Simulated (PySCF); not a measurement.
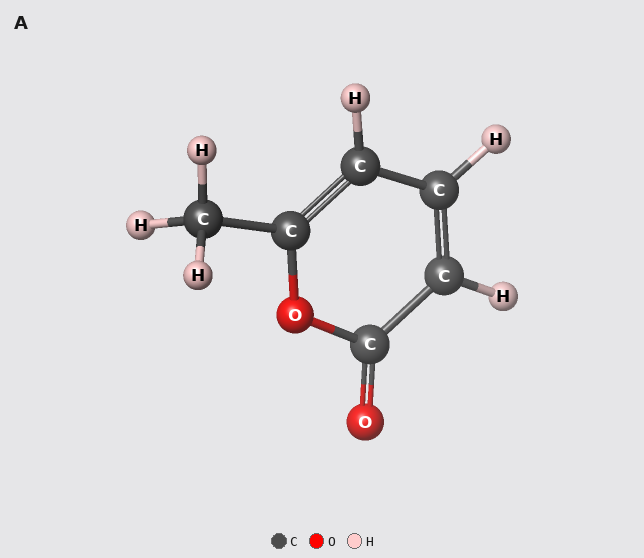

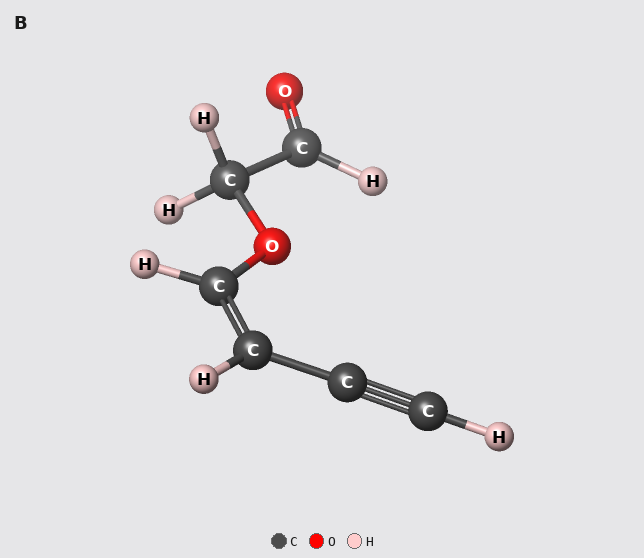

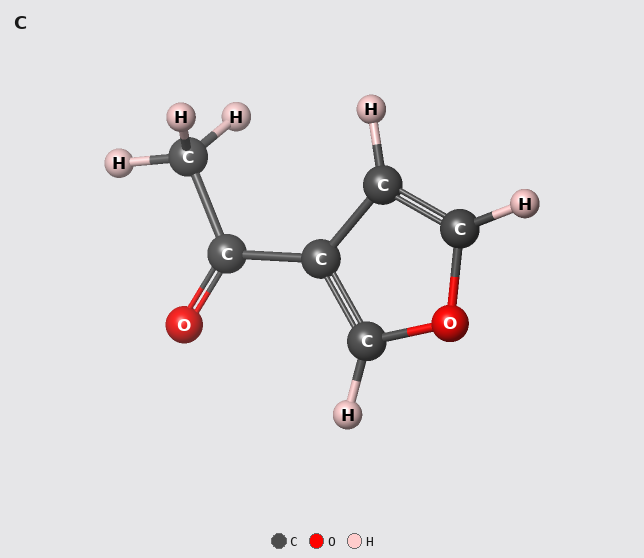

3 stationary structures of one formula. Geometries: PBE0-D3(BJ)/def2-SVP. Electronic energies: PBE0-D3(BJ)/def2-SVP (PySCF 2.14.0), without zero-point energy. No frequency run is at hand to confirm each as a minimum. Each is one conformer, not always the lowest.

Are they conformers, stereoisomers or constitutional isomers?

They are constitutional isomers of C6H6O2: A `Cc1cccc(=O)o1`, B `C#C/C=C\OCC=O`, C `CC(=O)c1ccoc1`.

Which structure is the most stable?

A is lowest; C lies 55.5 kJ/mol above it, B lies 349.6 kJ/mol above it.

Timing: 3 timed runs behind this (PBE0-D3(BJ)/def2-SVP geometry optimisation; inputs of 14 atoms) needed 37 to 91 s of wall time each, on one thread (processor not recorded).
